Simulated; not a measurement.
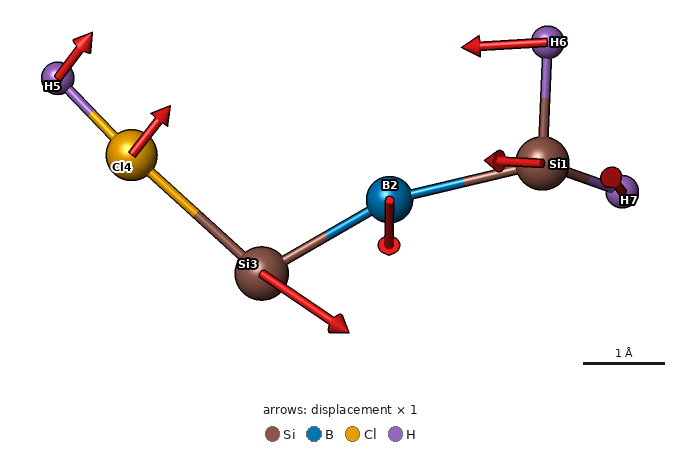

This is a relaxation of BSi₂H₃Cl (charge −1). The starting structure is drawn; red arrows show the displacements, at their true length. The two geometries are superimposed by the best rigid fit.

Style: ball-and-stick. Shown at a tilt.

It is one of the separated reactants of a reaction.

Computed with RKS PBE-D4/def2-SVPD. Settings: force threshold 0.03 eV/Å; at most 250 steps.

Question: What did the optimiser do to the structure, and how much energy did it gain?

Answer: The atom that moves furthest after the best rigid fit is Si3 (1.49 Å). By element the largest moves are Si 1.49 Å, B 1.28 Å, H 1.08 Å, Cl 0.79 Å. Among the contacts that change: Si3–Cl4 2.178 → 3.677 Å, Si1–Si3 3.771 → 2.783 Å, Si1–B2 1.963 → 1.861 Å, Si1–H6 1.503 → 1.530 Å. Bonds break: Si3–Cl4 (2.18 → 3.68 Å). Among the angles between lasting bonds that change: Si1–B2–Si3 163.5° → 97.4°, B2–Si1–H6 106.2° → 128.7°, B2–Si1–H7 118.2° → 128.1°. Over 28 accepted moves (32 points after the start) the energy falls by 180.9 kJ/mol. The largest force component goes from 2.9 to 0.013 eV/Å. The line search rejected the trial steps at points 18, 21, 29, 31 of the run.

Cost: the run behind this (7 atoms in its input) took 71 s on 2 threads of Arm Neoverse V2. The command was `dft run in.yaml --threads 2 --pin off --events-out ev --progress --plain --max-ram 4352MiB`. The host was shared with other jobs. The program was a development build.
